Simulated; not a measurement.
# La on Pd(111): change of the work function

How does La on the fcc site change the work function of Pd(111) as the layer fills?

Program: an electronic-structure code. Level of theory: plane-wave DFT, PBE, built-in PAW. Results are calculated unless marked as measured.

### 1. Starting point

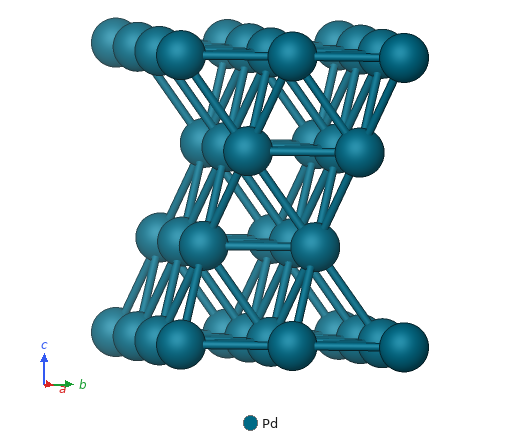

The starting structure, seen from the side, with the c axis up (palladium blue). 3×2×1 cells are drawn. Some periodic images of atoms are drawn too.

The cell holds 4 atoms: 4 Pd. Cell: a = 2.751 Å, b = 2.751 Å, c = 24.738 Å, α = 90.0°, β = 90.0°, γ = 60.0°. Vacuum lies along c.

### 2. The clean slab

The bare slab comes first, as the zero from which every change is counted. The two lowest layers are held at bulk places and the upper ones relax. The dipole correction removes the false field that a one-sided slab makes across the periodic vacuum, so each face gets a flat vacuum level of its own.

Contents of input.yaml:

```yaml
crystal:
  lattice:
    - [2.7506453788, 0.0, 0.0]
    - [1.3753226894, 2.3821287749, 0.0]
    - [0.0, 0.0, 24.7376776414]
  atoms:
    - { symbol: Pd, position: [0.0, 0.0, 0.3638174986] }
    - { symbol: Pd, position: [0.3333333333, 0.3333333333, 0.4546058329] }
    - { symbol: Pd, position: [0.6666666667, 0.6666666667, 0.5453941671] }
    - { symbol: Pd, position: [0.0, 0.0, 0.6361825014] }
kpoints:
  mp_grid: { grid: [12, 12, 1] }
hamiltonian:
  xc: pbe
scf:
  occupations: { method: fermi_dirac, width: 0.1 }
  convergence: { dr2_threshold: 1.0e-08 }
efield:
  axis: 3
  dipole_correction: true
  ramp_position: 0.97
  ramp_width: 0.06
relax:
  f_tol: 0.02
  max_steps: 60
  constraints: [{ sites: [0, 1] }]
output:
  write_potential: true
  write_density: true
  volumetric_format: npy
```

The run is started by

```sh
$ dft run input.yaml --threads 4 --pin off --max-ram 16384MiB --backend cpu --events-out ev --progress --plain --runs-dir out
```

Numbers of over 12 decimals in the logs are rounded to 6 here.

What it wrote:

```text
Engine: dft, aarch64-unknown-linux-gnu
Pseudopotentials: kind: paw
Pseudopotential: Pd, paw, valence charge 18, recommended cutoff 420 eV (normal), Pd.paw
Functional definition: PBE
  parameter kappa = 0.804
  parameter beta = 0.066725
  exchange = pbe_x(kappa = kappa, mu = beta*pi^2/3)
  correlation = pbe_c(beta = beta)
Crystal: 4 atoms, lattice volume = 162.091 Å³
Basis set: ecut = 420 eV, 3173 PW (Γ), exchange–correlation on 40×40×360 points (8 copies of the dense FFT grid, shifted against one another)
Bands: 44, of which v1, the nominal top of the filled ones, is band 36 counted from 1 (35 counted from 0)
Symmetry: 6 space group operations
k-points: 19 of 144 (time reversal used)
Non-local potential: Pd, projectors of the file, l = 0: 2, l = 1: 2, l = 2: 2, l = 3: 1
PAW form: soft (Blöchl's): semilocal exchange-correlation on the pseudo side does not see the compensation charge
PAW one-centre angular grid: Pd, 590 points (default); XC on 64 Gauss nodes
Initial density: superposition of atomic densities (neutral atoms: chi_scale 0, normalization atom), corrected by the library's trained network
Initial wavefunctions: pseudopotential atomic-orbital guess
Functional: x = pbe(κ = 0.804, μ = 0.219515), c = pbe(β = 0.066725)
SCF iter   1: F=—  HF=-27890.455168 eV  |F-HF|=—  |Δ(HF+E_count)|=         —  Δρ=1.07e-2  dr2=1.28e0  ethr=1.77e-3  p=0.000 e·Å  D=6.33e-14 V/Å  ΔV_dip=-0.00 eV  dr2_dipole=3.98e-8  V_vac-E_F(+/−)=4.91/4.91 eV  ⟨swp⟩=8.8  Hψ=3801  notcnv=0  defer=5
efield: sawtooth ramp at fractional position 0.9700 (set: `efield.ramp_position`, or a place that a band, a saddle search or an elastic batch's reference lends), width 0.0600; the density the first Hamiltonian is built on has a dipole p = 0.000 e·Å; the dipole correction subtracts the counter field D = 6.33e-14 V/Å, which shifts the + side's vacuum level by -0.00 eV against the − side's; the planar-averaged density in the ramp window peaks in size at 1.0e-5 e/Å³
preconditioner: auto → LDOS  [metal: Δε(μ)=0.013 eV  Ē_g=7.392 eV  σ=0.100 eV  W_gap=0.03  n_scr=18 (ndim 8)  ℏωp=18.4 eV  f_vac=0.591  D(μ)=8.60/eV (n_scr^D=102)  β→1.0]
SCF iter   2: F=—  HF=-27890.433596 eV  |F-HF|=—  |Δ(HF+E_count)|=   2.16e-2  Δρ=7.31e-3  dr2=1.75e-1  ethr=1.77e-3  p=0.000 e·Å  D=1.46e-6 V/Å  ΔV_dip=-0.00 eV  dr2_dipole=8.34e-8  V_vac-E_F(+/−)=5.24/5.24 eV  ⟨swp⟩=2.3  Hψ=1056  notcnv=0  defer=19
SCF iter   3: F=—  HF=-27890.425873 eV  |F-HF|=—  |Δ(HF+E_count)|=   7.72e-3  Δρ=2.98e-3  dr2=1.13e-1  ethr=2.44e-4  p=-0.000 e·Å  D=-3.12e-6 V/Å  ΔV_dip=0.00 eV  dr2_dipole=6.87e-8  V_vac-E_F(+/−)=5.17/5.17 eV  ⟨swp⟩=2.2  Hψ=1106  notcnv=0  defer=23
SCF iter   4: F=—  HF=-27890.422750 eV  |F-HF|=—  |Δ(HF+E_count)|=   3.12e-3  Δρ=6.69e-4  dr2=1.33e-3  ethr=1.57e-4  p=-0.000 e·Å  D=-9.11e-6 V/Å  ΔV_dip=0.00 eV  dr2_dipole=1.17e-8  V_vac-E_F(+/−)=5.25/5.25 eV  ⟨swp⟩=1.6  Hψ=832  notcnv=0  defer=23
SCF iter   5: F=—  HF=-27890.423193 eV  |F-HF|=—  |Δ(HF+E_count)|=   4.43e-4  Δρ=1.74e-4  dr2=5.12e-5  ethr=1.85e-6  p=-0.000 e·Å  D=-1.21e-6 V/Å  ΔV_dip=0.00 eV  dr2_dipole=2.43e-10  V_vac-E_F(+/−)=5.25/5.25 eV  ⟨swp⟩=2.1  Hψ=1258  notcnv=0  defer=23
SCF iter   6: F=—  HF=-27890.423233 eV  |F-HF|=—  |Δ(HF+E_count)|=   3.95e-5  Δρ=4.92e-5  dr2=8.06e-6  ethr=7.11e-8  p=-0.000 e·Å  D=-9.74e-7 V/Å  ΔV_dip=0.00 eV  dr2_dipole=6.60e-11  V_vac-E_F(+/−)=5.24/5.24 eV  ⟨swp⟩=2.5  Hψ=1397  notcnv=0  defer=23
SCF iter   7: F=—  HF=-27890.423234 eV  |F-HF|=—  |Δ(HF+E_count)|=   1.15e-6  Δρ=1.81e-5  dr2=4.03e-7  ethr=1.12e-8  p=-0.000 e·Å  D=-6.48e-7 V/Å  ΔV_dip=0.00 eV  dr2_dipole=1.00e-11  V_vac-E_F(+/−)=5.24/5.24 eV  ⟨swp⟩=3.2  Hψ=1510  notcnv=0  defer=20
SCF iter   8: F=—  HF=-27890.423235 eV  |F-HF|=—  |Δ(HF+E_count)|=   1.67e-6  Δρ=6.07e-6  dr2=5.44e-8  ethr=5.59e-10  p=-0.000 e·Å  D=-2.98e-7 V/Å  ΔV_dip=0.00 eV  dr2_dipole=2.98e-13  V_vac-E_F(+/−)=5.24/5.24 eV  ⟨swp⟩=2.6  Hψ=1458  notcnv=0  defer=20
SCF iter   9: F=-27890.423236 eV  HF=-27890.423236 eV  |F-HF|=1.10e-8  |Δ(HF+E_count)|=   2.61e-7  Δρ=1.39e-6  dr2=5.24e-9  ethr=1.39e-11  p=-0.000 e·Å  D=-1.17e-7 V/Å  ΔV_dip=0.00 eV  dr2_dipole=1.01e-13  V_vac-E_F(+/−)=5.24/5.24 eV  ⟨swp⟩=9.9  Hψ=5869  notcnv=0
SCF 1 converged in 9 iterations: F = -27890.423236 eV  dr2 = 5.24e-9
  greatest PAW one-centre occupation: 0.999 electrons in one spin orbital (limit 2), on the Pd atom at site 3 (counted from 0), in its partial waves of l = 0
relax step   1: F+E_penalty+E_count = -27890.42323570 eV  Δ(F+E_penalty+E_count) = +0.000e0 eV  max|allowed force component| = 3.166e-1 eV/Å  Δτ_max = 0.0000 Å  (9 SCF iters, accepted)
Initial density: handed on by an earlier stage of this run
Initial wavefunctions: those handed on with the density
iter 1 solved again at ethr=2.12e-4 eV; its pass at ethr=3.10e-3 eV (dr2=1.53e-1 eV) is discarded
SCF iter   1: F=—  HF=-27890.473008 eV  |F-HF|=—  |Δ(HF+E_count)|=         —  Δρ=1.03e-2  dr2=1.69e-1  ethr=2.12e-4  p=-0.000 e·Å  D=-1.13e-6 V/Å  ΔV_dip=0.00 eV  dr2_dipole=2.24e-3  V_vac-E_F(+/−)=5.27/5.27 eV  ⟨swp⟩=1.9  Hψ=3276  notcnv=0  defer=23
efield: sawtooth ramp at fractional position 0.9700 (set: `efield.ramp_position`, or a place that a band, a saddle search or an elastic batch's reference lends), width 0.0600; the density the first Hamiltonian is built on has a dipole p = -0.000 e·Å; the dipole correction subtracts the counter field D = -1.13e-6 V/Å, which shifts the + side's vacuum level by +0.00 eV against the − side's; the planar-averaged density in the ramp window peaks in size at 5.9e-6 e/Å³
preconditioner: auto → LDOS  [metal: Δε(μ)=0.027 eV  Ē_g=7.480 eV  σ=0.100 eV  W_gap=0.07  n_scr=18 (ndim 8)  ℏωp=18.4 eV  f_vac=0.586  D(μ)=8.63/eV (n_scr^D=102)  β→1.0]
SCF iter   2: F=—  HF=-27890.485252 eV  |F-HF|=—  |Δ(HF+E_count)|=   1.22e-2  Δρ=8.04e-3  dr2=2.31e-1  ethr=2.12e-4  p=0.009 e·Å  D=1.02e-2 V/Å  ΔV_dip=-0.25 eV  dr2_dipole=2.06e-2  V_vac-E_F(+/−)=5.00/5.25 eV  ⟨swp⟩=3.1  Hψ=1628  notcnv=0  defer=23
SCF iter   3: F=—  HF=-27890.436922 eV  |F-HF|=—  |Δ(HF+E_count)|=   4.83e-2  Δρ=1.43e-3  dr2=7.38e-3  ethr=2.12e-4  p=-0.000 e·Å  D=-2.15e-5 V/Å  ΔV_dip=0.00 eV  dr2_dipole=1.42e-3  V_vac-E_F(+/−)=5.26/5.25 eV  ⟨swp⟩=2.2  Hψ=1432  notcnv=0  defer=23
SCF iter   4: F=—  HF=-27890.436362 eV  |F-HF|=—  |Δ(HF+E_count)|=   5.60e-4  Δρ=7.26e-4  dr2=1.35e-3  ethr=1.03e-5  p=-0.000 e·Å  D=-2.56e-4 V/Å  ΔV_dip=0.01 eV  dr2_dipole=1.69e-4  V_vac-E_F(+/−)=5.26/5.25 eV  ⟨swp⟩=2.6  Hψ=1517  notcnv=0  defer=23
[...]
SCF iter   9: F=—  HF=-27890.436094 eV  |F-HF|=—  |Δ(HF+E_count)|=   1.66e-6  Δρ=6.83e-6  dr2=2.04e-7  ethr=3.69e-9  p=-0.001 e·Å  D=-1.18e-3 V/Å  ΔV_dip=0.03 eV  dr2_dipole=1.91e-9  V_vac-E_F(+/−)=5.28/5.25 eV  ⟨swp⟩=1.6  Hψ=936  notcnv=0  defer=23
SCF iter  10: F=—  HF=-27890.436094 eV  |F-HF|=—  |Δ(HF+E_count)|=   1.41e-7  Δρ=2.36e-6  dr2=2.45e-8  ethr=2.83e-10  p=-0.001 e·Å  D=-1.18e-3 V/Å  ΔV_dip=0.03 eV  dr2_dipole=5.00e-10  V_vac-E_F(+/−)=5.28/5.25 eV  ⟨swp⟩=1.9  Hψ=1008  notcnv=0  defer=23
SCF iter  11: F=-27890.436094 eV  HF=-27890.436094 eV  |F-HF|=3.60e-9  |Δ(HF+E_count)|=   2.10e-8  Δρ=9.21e-7  dr2=4.42e-9  ethr=1.39e-11  p=-0.001 e·Å  D=-1.17e-3 V/Å  ΔV_dip=0.03 eV  dr2_dipole=6.45e-12  V_vac-E_F(+/−)=5.28/5.25 eV  ⟨swp⟩=9.1  Hψ=5455  notcnv=0
SCF 2 converged in 11 iterations: F = -27890.436094 eV  dr2 = 4.42e-9
  greatest PAW one-centre occupation: 0.999 electrons in one spin orbital (limit 2), on the Pd atom at site 0 (counted from 0), in its partial waves of l = 0
relax step   2: F+E_penalty+E_count = -27890.43609399 eV  Δ(F+E_penalty+E_count) = -1.286e-2 eV  max|allowed force component| = 1.195e-1 eV/Å  Δτ_max = 0.1491 Å  (11 SCF iters, accepted)
SCF iter   1: F=—  HF=-27890.441862 eV  |F-HF|=—  |Δ(HF+E_count)|=         —  Δρ=3.46e-3  dr2=5.32e-2  ethr=1.86e-4  p=-0.001 e·Å  D=-1.17e-3 V/Å  ΔV_dip=0.03 eV  dr2_dipole=1.25e-2  V_vac-E_F(+/−)=5.27/5.24 eV  ⟨swp⟩=3.7  Hψ=1882  notcnv=0  defer=23
efield: sawtooth ramp at fractional position 0.9700 (set: `efield.ramp_position`, or a place that a band, a saddle search or an elastic batch's reference lends), width 0.0600; the density the first Hamiltonian is built on has a dipole p = -0.001 e·Å; the dipole correction subtracts the counter field D = -1.17e-3 V/Å, which shifts the + side's vacuum level by +0.03 eV against the − side's; the planar-averaged density in the ramp window peaks in size at 4.1e-6 e/Å³
preconditioner: auto → LDOS  [metal: Δε(μ)=0.005 eV  Ē_g=7.445 eV  σ=0.100 eV  W_gap=0.01  n_scr=18 (ndim 8)  ℏωp=18.4 eV  f_vac=0.586  D(μ)=8.75/eV (n_scr^D=102)  β→1.0]
SCF iter   2: F=—  HF=-27890.442574 eV  |F-HF|=—  |Δ(HF+E_count)|=   7.12e-4  Δρ=2.46e-3  dr2=2.49e-2  ethr=7.39e-5  p=-0.004 e·Å  D=-4.16e-3 V/Å  ΔV_dip=0.10 eV  dr2_dipole=3.71e-3  V_vac-E_F(+/−)=5.35/5.25 eV  ⟨swp⟩=2.0  Hψ=1476  notcnv=0  defer=23
SCF iter   3: F=—  HF=-27890.438246 eV  |F-HF|=—  |Δ(HF+E_count)|=   4.33e-3  Δρ=5.40e-4  dr2=2.62e-3  ethr=3.45e-5  p=-0.001 e·Å  D=-7.90e-4 V/Å  ΔV_dip=0.02 eV  dr2_dipole=6.99e-4  V_vac-E_F(+/−)=5.27/5.25 eV  ⟨swp⟩=2.0  Hψ=1237  notcnv=0  defer=23
SCF iter   4: F=—  HF=-27890.438154 eV  |F-HF|=—  |Δ(HF+E_count)|=   9.19e-5  Δρ=2.67e-4  dr2=2.39e-4  ethr=3.64e-6  p=-0.001 e·Å  D=-8.37e-4 V/Å  ΔV_dip=0.02 eV  dr2_dipole=2.30e-5  V_vac-E_F(+/−)=5.27/5.25 eV  ⟨swp⟩=2.1  Hψ=1201  notcnv=0  defer=23
SCF iter   5: F=—  HF=-27890.438115 eV  |F-HF|=—  |Δ(HF+E_count)|=   3.93e-5  Δρ=6.91e-5  dr2=2.80e-5  ethr=3.32e-7  p=-0.001 e·Å  D=-7.61e-4 V/Å  ΔV_dip=0.02 eV  dr2_dipole=4.25e-6  V_vac-E_F(+/−)=5.27/5.25 eV  ⟨swp⟩=2.0  Hψ=1164  notcnv=0  defer=23
SCF iter   6: F=—  HF=-27890.438114 eV  |F-HF|=—  |Δ(HF+E_count)|=   9.50e-7  Δρ=3.89e-5  dr2=5.54e-6  ethr=3.89e-8  p=-0.001 e·Å  D=-7.43e-4 V/Å  ΔV_dip=0.02 eV  dr2_dipole=8.65e-8  V_vac-E_F(+/−)=5.27/5.25 eV  ⟨swp⟩=2.1  Hψ=1071  notcnv=0  defer=23
SCF iter   7: F=—  HF=-27890.438111 eV  |F-HF|=—  |Δ(HF+E_count)|=   3.36e-6  Δρ=2.05e-5  dr2=2.14e-6  ethr=7.70e-9  p=-0.001 e·Å  D=-7.64e-4 V/Å  ΔV_dip=0.02 eV  dr2_dipole=1.72e-12  V_vac-E_F(+/−)=5.27/5.25 eV  ⟨swp⟩=1.5  Hψ=905  notcnv=0  defer=23
SCF iter   8: F=—  HF=-27890.438111 eV  |F-HF|=—  |Δ(HF+E_count)|=   1.22e-7  Δρ=8.82e-6  dr2=3.83e-7  ethr=2.97e-9  p=-0.001 e·Å  D=-7.82e-4 V/Å  ΔV_dip=0.02 eV  dr2_dipole=8.94e-11  V_vac-E_F(+/−)=5.27/5.25 eV  ⟨swp⟩=1.6  Hψ=876  notcnv=0  defer=23
SCF iter   9: F=—  HF=-27890.438111 eV  |F-HF|=—  |Δ(HF+E_count)|=   1.20e-7  Δρ=2.88e-6  dr2=3.25e-8  ethr=5.32e-10  p=-0.001 e·Å  D=-7.82e-4 V/Å  ΔV_dip=0.02 eV  dr2_dipole=1.32e-10  V_vac-E_F(+/−)=5.27/5.25 eV  ⟨swp⟩=1.4  Hψ=891  notcnv=0  defer=23
SCF iter  10: F=-27890.438111 eV  HF=-27890.438111 eV  |F-HF|=9.09e-9  |Δ(HF+E_count)|=   6.31e-8  Δρ=1.12e-6  dr2=4.80e-9  ethr=1.39e-11  p=-0.001 e·Å  D=-7.77e-4 V/Å  ΔV_dip=0.02 eV  dr2_dipole=2.32e-11  V_vac-E_F(+/−)=5.27/5.25 eV  ⟨swp⟩=9.2  Hψ=5451  notcnv=0
SCF 3 converged in 10 iterations: F = -27890.438111 eV  dr2 = 4.80e-9
relax step   3: F+E_penalty+E_count = -27890.43811104 eV  Δ(F+E_penalty+E_count) = -2.017e-3 eV  max|allowed force component| = 1.002e-2 eV/Å  Δτ_max = 0.0431 Å  (10 SCF iters, accepted)
NSCF: frozen V_eff on 19 k-points
the band table was solved once a step of the walk had ended and its energy, with any forces and stress, was formed, with the checks that follow a solve (4651 applications of the Hamiltonian). They found nothing against the state; the energy, forces and stress were not computed again (output.eigenvalues in the input reference)
WARN: The input density's exchange-correlation potential varies sharply where the density is thin. Do not read a vacuum level from v_tot or v_xc, or from such a field of the output density. On a cell that repeats whose density bears no net charge and no dipole along the vacuum's axis use v_es (v_loc + v_h of the components); under efield.dipole_correction with no amplitude use v_es + v_field, which holds any external [...]
SCF converged after 10 iterations
Free energy (F): -27890.438111 eV
Harris-Foulkes:  -27890.438111 eV  (|F-HF|=9.09e-9)
Internal energy: -27890.160758 eV  (E = F + TS)
E sigma→0 (E₀):  -27890.299434 eV
Entropy (-TS):   -0.277353 eV (-69.338 meV/atom)
Fermi energy:    3.865219 eV
Dipole field:    D = -0.000784 V/Å  (p = -0.000703 e·Å, saw-weighted, corrected)
Work function:   Φ+ = 5.2682 eV   Φ− = 5.2488 eV
Levels:          The Fermi level and band energies are counted from a zero that moves with the ramp; work functions are not
--- Per-component energies (eV) ---
  E_band       = -1676.700701
  E_kinetic    = 2053.458324
  E_local      = -127765.328557  (includes V_loc(G=0)·N_el)
  E_nonlocal   = 869.748791
  E_hartree    = 62664.014762
  E_xc         = -672.789627
  E_vxc        = -843.766960  (∫ρ·V_xc dr)
  E_paw        = -15001.631602  (= ΣΔE_a)
  E_vpaw       = -1318.850886  (= ΣTr[D̂ρ^β])
  E_aug_tail   = 0.000881  (compensation charges beyond the density's cutoff)
  E_efield     = 0.000000  (sawtooth field / dipole correction)
  E_vefield    = 0.002175  (∫n·V_field dr)
  E_ewald      = 49962.366270
  E_smearing   = -0.277353  (= −TS)
  E_closure    = -0.000000  (closes the sum)
  Σ components = -27890.438111   (vs F -27890.438111, Δ=0.00e0)
--- Forces (eV/Å), atoms counted from 1 ---
  atom   1  Pd     0.00000000    -0.00000000    -0.31322260
  atom   2  Pd    -0.00000000    -0.00000000     0.30972277
  atom   3  Pd     0.00000000     0.00000000    -0.00649868
  atom   4  Pd     0.00000000     0.00000000     0.01001665
  max |Σ_I F_I| component: 1.81e-5 eV/Å
--- Band table (eV; the first three rows and the last of 19) ---
  k-point 0: bands = [... 32 lower, 2.6989, 2.9476, 2.9476, 3.4679, 3.4679, 3.7710, 3.7710, 4.2819, ... 4 higher]
  k-point 1: bands = [... 32 lower, 2.6192, 2.9508, 2.9602, 3.1225, 3.4642, 3.5262, 3.7785, 4.8762, ... 4 higher]
  k-point 2: bands = [... 32 lower, 2.5130, 2.5291, 2.9094, 2.9320, 3.4494, 3.7948, 4.0102, 5.8227, ... 4 higher]
  k-point 18: bands = [... 32 lower, 3.3435, 3.5770, 3.6104, 3.6222, 10.1875, 10.3728, 10.3815, 11.0947, ... 4 higher]
--- Relaxed structure (3 steps of the walk, 3 accepted, 0 SCFs on fresh bases) ---
  F+E_penalty+E_count = -27890.43811104 eV   max|allowed force component| = 1.002e-2 eV/Å
  atoms:
    - { symbol: Pd, position: [0.0, 0.0, 0.3638174986] }
    - { symbol: Pd, position: [0.333333, 0.333333, 0.454606] }
    - { symbol: Pd, position: [0.666667, 0.666667, 0.547339] }
    - { symbol: Pd, position: [0, 0, 0.640465] }
```

The job ended after 11 s (4 threads of Arm Neoverse V1, shared host; peak memory 0.49 GiB).

Step by step:

```tsv
step	energy less that of the first step (eV)	largest force component (eV/Å)
1	0.0000	0.3166
2	-0.0129	0.1195
3	-0.0149	0.0100
```

Forces are held to the 6 operations that the run works with; a distortion that breaks them can't arise in this run.

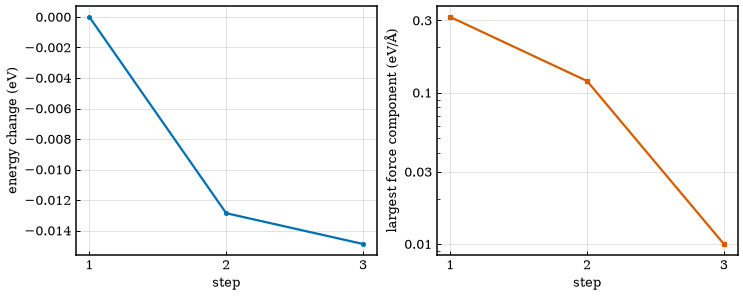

Energy and largest force along the relaxation.

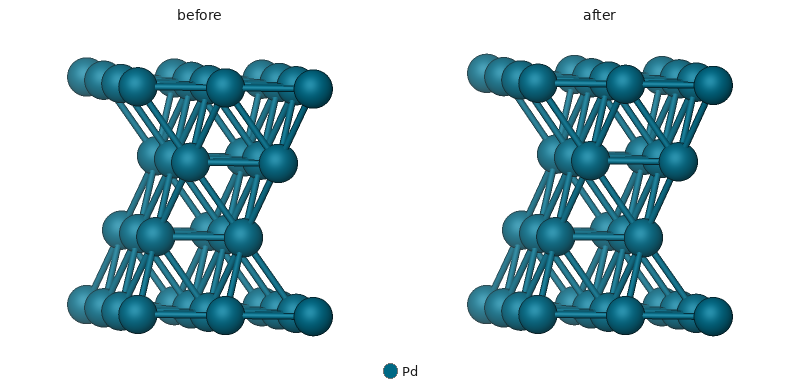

The structure before and after the relaxation, drawn at the same scale.

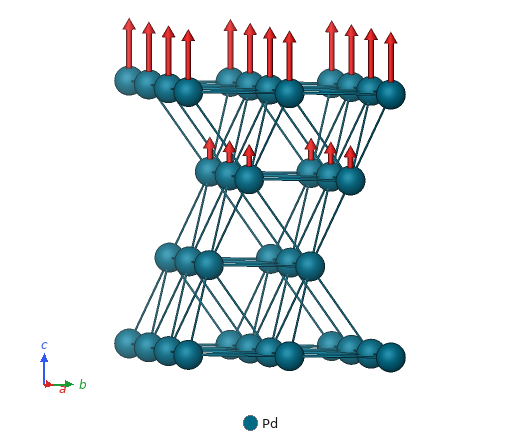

Displacements in the relaxation, exaggerated; the longest in the cell stands for 0.11 Å. 3×2×1 cells are drawn. Some periodic images of atoms are drawn too.

The atoms that moved most (Å):

```tsv
atom	dx	dy	dz	length
Pd4	0.000	0.000	0.106	0.106
Pd3	0.000	0.000	0.048	0.048
```

The relaxed structure:

```xyz
4
Lattice="2.7506 0.0000 0.0000 1.3753 2.3821 0.0000 0.0000 0.0000 24.7377" Properties=species:S:1:pos:R:3
Pd    0.0000    0.0000    9.0000
Pd    1.3753    0.7940   11.2459
Pd    2.7506    1.5881   13.5399
Pd    0.0000    0.0000   15.8436
```

Numbers from this step:

```yaml
energy_at_zero_smearing: -27890.2994 eV
work_function_upper_face: 5.268 eV
dipole_along_the_normal: -7.03e-4 e·Å
```

Running mean over 2.246 Å of the planar mean; the ramp of the sawtooth is left out. Electron's electrostatic potential energy less the Fermi level against z:

```tsv
z (Å)	electron's electrostatic potential energy less the Fermi level (eV)
4	5.25
5	5.25
6	5.19
7	4.40
8	-3.11
9	-8.25
10	-8.48
11	-8.56
12	-8.24
13	-8.35
14	-8.28
15	-7.94
16	-8.01
17	-1.45
18	4.73
19	5.23
20	5.27
21	5.27
```

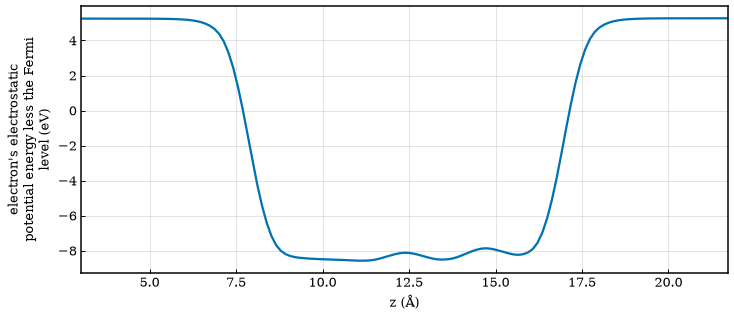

Electron's electrostatic potential energy less the Fermi level against z.

The relaxation took 3 steps and lowered the energy by 0.015 eV; the largest force on the free atoms ends at 0.010 eV/Å.

The work function of the upper face is 5.27 eV.

(Continued in part 2 of 4.)

[Logs are printed without paths, hosts, clocks, repeated set-up lines and the standing remarks that a program may print on its own settings, such as how far it seeks lower states.]

[Hosts, paths, dates, database ids (printed as entryN), source tags and the programs' standing remarks are cut or masked in the printed files.]

[Maps of the electrostatic potential energy from the program leave out the sawtooth potential of an applied field or a dipole correction, so their vacuum need not be flat; planar profiles and work functions include it.]
